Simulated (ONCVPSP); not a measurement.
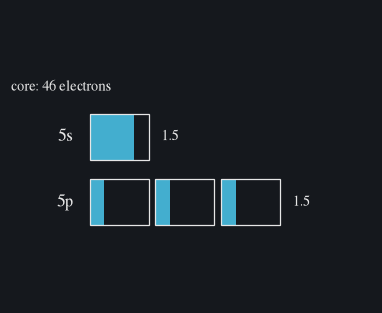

The valence shells of the reference configuration: a box for each of the 2l + 1 orbitals, shaded by the share of the shell that is filled, with the electron count at the right.

## Run report: In, pseudopotential generation

- system: indium (In, Z = 49), core [Kr] 4d10, reference valence 5s1.5 5p1.5, valence charge 3.
- method: ONCV potential, PBEsol, scalar-relativistic, made with ONCVPSP 4.0.1

## Input file
```
# ATOM AND REFERENCE CONFIGURATION
# atsym  z   nc   nv     iexc    psfile
  In 49.00    9    2  -116133      upf
#
#   n    l    f
    1    0    2.00
    2    0    2.00
    2    1    6.00
    3    0    2.00
    3    1    6.00
    3    2   10.00
    4    0    2.00
    4    1    6.00
    4    2   10.00
    5    0    1.50
    5    1    1.50
#
# PSEUDOPOTENTIAL AND OPTIMIZATION
# lmax
    1
#
#   l,   rc,      ep,       ncon, nbas, qcut
    0    2.20    0.00    5    8    3.60
    1    2.70    0.00    4    8    3.10
#
# LOCAL POTENTIAL
# lloc, lpopt,  rc(5),   dvloc0
    0    5    2.20    0.00
#
# VANDERBILT-KLEINMAN-BYLANDER PROJECTORs
# l, nproj, debl
    0    0    1.90
    1    1    3.20
#
# MODEL CORE CHARGE
# icmod, fcfact, rcfact
    0    0.00    0.00
#
# LOG DERIVATIVE ANALYSIS
# epsh1, epsh2, depsh
   -2.00    5.00    0.02
#
# OUTPUT GRID
# rlmax, drl
    6.00    0.01
#
# TEST CONFIGURATIONS
# ncnf
    4
# nvcnf
#   n    l    f
    2
    5    0    2.00
    5    1    1.00
#
    2
    5    0    2.00
    5    1    0.00
#
    2
    5    0    1.00
    5    1    0.00
#
    2
    5    0    1.00
    5    1    2.00
#
```

Command:
```bash
oncvpsp.x < In.dat > In.out
```

## The program's output (extracts)
```
ONCVPSP  (Optimized Norm-Conservinng Vanderbilt PSeudopotential)
scalar-relativistic version 4.0.1

#   n    l    f        energy (Ha)
    1    0    2.00    -1.0194394E+03
    2    0    2.00    -1.5267513E+02
    2    1    6.00    -1.3706083E+02
    3    0    2.00    -2.8987515E+01
    3    1    6.00    -2.3875091E+01
    3    2   10.00    -1.5932409E+01
    4    0    2.00    -4.4235741E+00
    4    1    6.00    -2.8989427E+00
    4    2   10.00    -7.1384260E-01
    5    0    1.50    -3.2235878E-01
    5    1    1.50    -1.0629970E-01

Reference configufation results
  iterations    23
  all-electron total energy (Ha)   -5.87885254D+03

Begin loop to  construct optimized pseudo wave functions
and semi-local pseudopoentials for all angular momenta

Calculating optimized projector #   1

 for l=   0

    Fraction of norm inside rc  0.383985
    Optimizing pswf for qcut=   3.60 a_B^-1,  ecut=   6.47 Ha
    Residual kinetic energy error=  2.62D-04 Ha
 ERROR pspot:  first pseudo wave function has node,          program will stop
 ERROR pspot: try changing psp parameters for this l
```

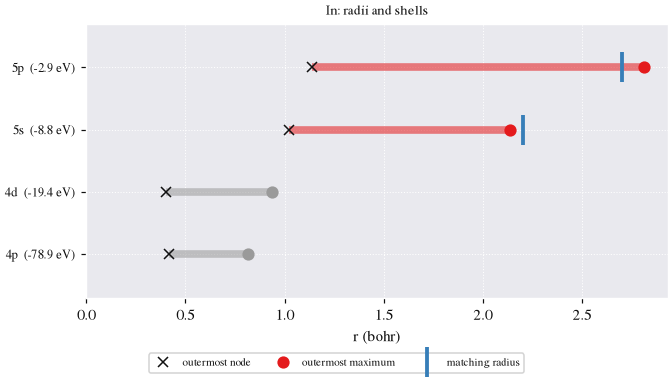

Outer shells of the all-electron reference atom: each bar runs from the outermost node (or the nucleus) to the outermost maximum of u(r); the tick is the radius chosen for the pseudo-wave. Shells without a tick have no pseudo-wave of their own. Levels, nodes and maxima are from ld1.x, scalar-relativistic.

- Radii against the shells: 5s: 2.20 bohr, outside the maximum; 5p: 2.70 bohr, between node and maximum.

## What the run reported

- outcome: ended with an error
- hardware: 1 CPU thread, shared host

## What went wrong

The generator stopped with the message “ERROR pspot: first pseudo wave function has node, program will stop”. In words: the optimised pseudo-wave of the first projector has a node, so the radial equation cannot be inverted for a potential. It was at work on the s channel when it stopped.

Timing: the ONCVPSP run behind this lasted 0.25 s of wall time on one thread (processor not recorded).
